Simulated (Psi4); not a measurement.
# MgO (SMILES [O]=[Mg]) at CCSD(T)/pcSseg-2

Aim: the energy change on altering one bond length of MgO at CCSD(T)/pcSseg-2, from 2 runs. 

The results are computed with Psi4 1.11.

3 further runs of the same task are left out: 1 that didn't finish, 2 set aside as unsound or not needed.

## (1) The system as given

MgO has 2 atoms, charge 0, and is taken as a singlet. As SMILES, `[O]=[Mg]`. The shape comes from GFN2-xTB, which is rough for such elements, and wasn't checked as a minimum.

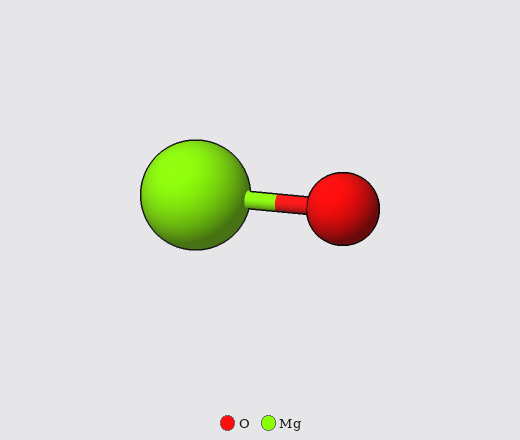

Viewed from a chosen angle; oxygen red, magnesium green.

## (2) A single-point energy at CCSD(T)/pcSseg-2

Contents of input.in:

```
memory 1600 mb

molecule {
  0 1
  O      0.000000     0.000000     0.000000
  Mg     0.000000     0.000000     1.641970
  units angstrom
}

set basis pcSseg-2
set scf_type pk
set freeze_core true

energy('ccsd(t)')
```

Launch:

```bash
$ psi4 input.in input.out -n 1
```

input.out:

```text
[...]
  Running in c2v symmetry.
[...]
  Nuclear repulsion =   30.939062360652148
[...]
  Multiplicity = 1
[...]
  Nalpha       = 10
  Nbeta        = 10
[...]
    Number of basis functions: 64
[...]
   @RHF iter   1:  -274.01195513286484   -5.77534e-01   2.43223e-02 ADIIS/DIIS
[...]
   @RHF iter  13:  -274.37037049811795   -2.67733e-11   8.72552e-09 DIIS
[...]
    Orbital Energies [Eh]
    ---------------------
    Doubly Occupied:
       1A1   -49.034376     2A1   -20.416212     3A1    -3.779829
       4A1    -2.297372     1B2    -2.297219     1B1    -2.297219
       5A1    -1.078205     2B1    -0.346983     2B2    -0.346983
       6A1    -0.326108
[...]
  @RHF Final Energy:  -274.37037049811795
   => Energetics <=
    Nuclear Repulsion Energy =             30.9390623606521480
    One-Electron Energy =                -446.1778553003104548
    Two-Electron Energy =                 140.8684224415403889
    Total Energy =                       -274.3703704981179499
[...]
 Multipole Moments:
 ------------------------------------------------------------------------------------
     Multipole            Electronic (a.u.)      Nuclear  (a.u.)        Total (a.u.)
 ------------------------------------------------------------------------------------
 L = 1.  Multiply by 2.5417464519 to convert [e a0] to [Debye]
 Dipole X            :          0.0000000            0.0000000            0.0000000
 Dipole Y            :          0.0000000            0.0000000            0.0000000
 Dipole Z            :          3.5670834            0.0045512            3.5716346
 Magnitude           :                                                    3.5716346
[...]
      * MP2 total energy                      = -274.691999839963671
[...]
      * CCSD total energy                     = -274.671523405846017
[...]
      * CCSD(T) total energy                  = -274.695139402537222
[...]
```

Wall time 4.2 s (1 thread of AMD EPYC 9R45 (Zen 5), shared host); peak memory 0.25 GiB.

## (3) The distorted shape

Contents of input.json:

```json
{
  "schema_name": "qcschema_input",
  "schema_version": 1,
  "molecule": {
    "schema_name": "qcschema_molecule",
    "schema_version": 2,
    "symbols": ["O", "Mg"],
    "geometry": [0.0, 0.0, 0.31023634, 0.0, 0.0, 3.1028736],
    "molecular_charge": 0,
    "molecular_multiplicity": 1
  },
  "driver": "energy",
  "model": {
    "method": "ccsd(t)",
    "basis": "pcSseg-2"
  },
  "keywords": {
    "reference": "rhf",
    "scf_type": "pk",
    "freeze_core": true
  }
}
```

Launch:

```bash
$ psi4 --qcschema input.json -n 1 --memory 1600MB
```

stdout:

```text
[...]
  Running in c2v symmetry.
[...]
  Nuclear repulsion =   34.376107980454286
[...]
  Multiplicity = 1
[...]
  Nalpha       = 10
  Nbeta        = 10
[...]
    Number of basis functions: 64
[...]
   @RHF iter   1:  -273.96849287165901   -4.38067e-01   2.53805e-02 DIIS/ADIIS
[...]
   @RHF iter  13:  -274.32889220412807   -3.80851e-12   6.65659e-09 DIIS
[...]
    Orbital Energies [Eh]
    ---------------------
    Doubly Occupied:
       1A1   -48.997999     2A1   -20.390449     3A1    -3.756955
       4A1    -2.281030     1B1    -2.271550     1B2    -2.271550
       5A1    -1.080734     2B2    -0.351849     2B1    -0.351849
       6A1    -0.330812
[...]
  @RHF Final Energy:  -274.32889220412807
   => Energetics <=
    Nuclear Repulsion Energy =             34.3761079804542860
    One-Electron Energy =                -453.2404438763879853
    Two-Electron Energy =                 144.5354436918056535
    Total Energy =                       -274.3288922041280671
[...]
 Multipole Moments:
 ------------------------------------------------------------------------------------
     Multipole            Electronic (a.u.)      Nuclear  (a.u.)        Total (a.u.)
 ------------------------------------------------------------------------------------
 L = 1.  Multiply by 2.5417464519 to convert [e a0] to [Debye]
 Dipole X            :          0.0000000            0.0000000            0.0000000
 Dipole Y            :          0.0000000            0.0000000            0.0000000
 Dipole Z            :          3.4693348            0.0040962            3.4734310
 Magnitude           :                                                    3.4734310
[...]
      * MP2 total energy                      = -274.639759870480020
[...]
      * CCSD total energy                     = -274.623613980293499
[...]
      * CCSD(T) total energy                  = -274.646941108734268
[...]
```

The result, in JSON:

```text
{
 "driver": "energy",
 "model": {
  "method": "ccsd(t)",
  "basis": "pcSseg-2"
 },
 "success": true,
 "return_result": -274.64694110873427,
 "properties": {
  "calcinfo_nbasis": 64,
  "calcinfo_nmo": 64,
  "calcinfo_nalpha": 10,
  "calcinfo_nbeta": 10,
  "calcinfo_natom": 2,
  "nuclear_repulsion_energy": 34.376107980454286,
  "return_energy": -274.64694110873427,
  "scf_one_electron_energy": -453.240443876388,
  "scf_two_electron_energy": 144.53544369180565,
  "scf_dipole_moment": [0.0, 0.0, 3.4734310115710327],
  "scf_total_energy": -274.32889220412807,
  "scf_iterations": 13,
  "mp2_same_spin_correlation_energy": -0.08255772435030895,
  "mp2_opposite_spin_correlation_energy": -0.22830994200205323,
  "mp2_singles_energy": -1.0822348887970643e-28,
  "mp2_doubles_energy": -0.3108676663523622,
  "mp2_correlation_energy": -0.3108676663523622,
  "mp2_total_energy": -274.63975987048,
  "ccsd_same_spin_correlation_energy": -0.06248663809201316,
  "ccsd_opposite_spin_correlation_energy": -0.23223513807381313,
  "ccsd_singles_energy": 0.0,
  "ccsd_doubles_energy": -0.2947217761658263,
  "ccsd_correlation_energy": -0.29472177616582634,
  "ccsd_total_energy": -274.6236139802935,
  "ccsd_iterations": 20,
  "ccsd_prt_pr_correlation_energy": -0.3180489046066051,
  "ccsd_prt_pr_total_energy": -274.64694110873427
 }
}
```

Wall time 4.5 s (1 thread of AMD EPYC 9R45 (Zen 5), shared host); peak memory 0.25 GiB.

## (4) Outcome

Level: CCSD(T)/pcSseg-2, 6 core orbitals frozen.

| quantity | value |
| --- | --- |
| first shape: total energy | -274.69514 Eh |
| first shape: HOMO energy (Hartree–Fock orbitals) | -8.87 eV |
| first shape: LUMO energy (Hartree–Fock orbitals) | -1.25 eV |
| first shape: HOMO–LUMO gap (Hartree–Fock orbitals) | 7.63 eV |
| first shape: correlation energy (6 core orbitals frozen) | -324.8 mEh |
| first shape: (T) correction | -23.62 mEh |
| first shape: T1 diagnostic | 0.059 |
| distorted shape: total energy | -274.64694 Eh |
| distorted shape: HOMO energy (Hartree–Fock orbitals) | -9.00 eV |
| distorted shape: LUMO energy (Hartree–Fock orbitals) | -1.08 eV |
| distorted shape: HOMO–LUMO gap (Hartree–Fock orbitals) | 7.92 eV |
| distorted shape: correlation energy (6 core orbitals frozen) | -318.0 mEh |
| distorted shape: (T) correction | -23.33 mEh |
| distorted shape: T1 diagnostic | 0.070 |
| energy change with the O1–Mg2 bond shortened from 1.642 to 1.478 Å | 1.312 eV |

In words: With the O1–Mg2 bond shortened from 1.642 to 1.478 Å the energy rises by 1.31 eV (30 kcal/mol). The first shape isn't relaxed at this level, so the change isn't measured from a minimum. The T1 diagnostic (first shape) of 0.059 is above the customary mark for such species, so a single reference may not serve. The triples (first shape) make up 7.3 % of the correlation energy. The T1 diagnostic (distorted shape) of 0.070 is above the customary mark for such species, so a single reference may not serve. The triples (distorted shape) make up 7.3 % of the correlation energy.
